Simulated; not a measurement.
System: U⁴⁰⁺ (Z = 92, 52 electrons), configuration [Kr] 4d10 5s2 5p4 (high spin). Method: scalar-relativistic Kohn-Sham, PBEsol, spin-polarised, spherical densities, point nucleus; computed with the in-house radial solver.

```
Z 92
configuration [Kr] 4d10 5s2 5p4
relativity scalar-relativistic
functional pbe_sol,pbe_sol
spin polarised
nucleus point
c 137.035999084
```

Wanted: the radial spin density.

The curve integrates to 2 unpaired electrons, held by 5p (+2). Its largest value, 5.45 electrons/bohr, lies near r = 0.59 bohr. Regions of the opposite sign are negligible.

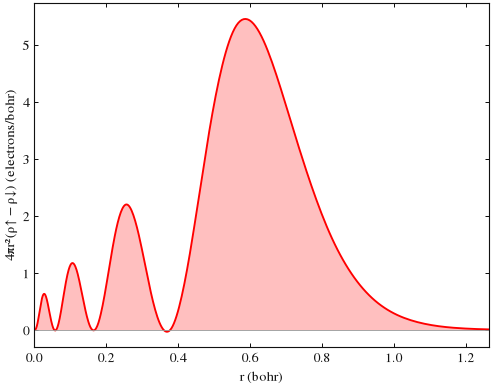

The run behind this took 0.23 s of wall time on one thread (processor not recorded).
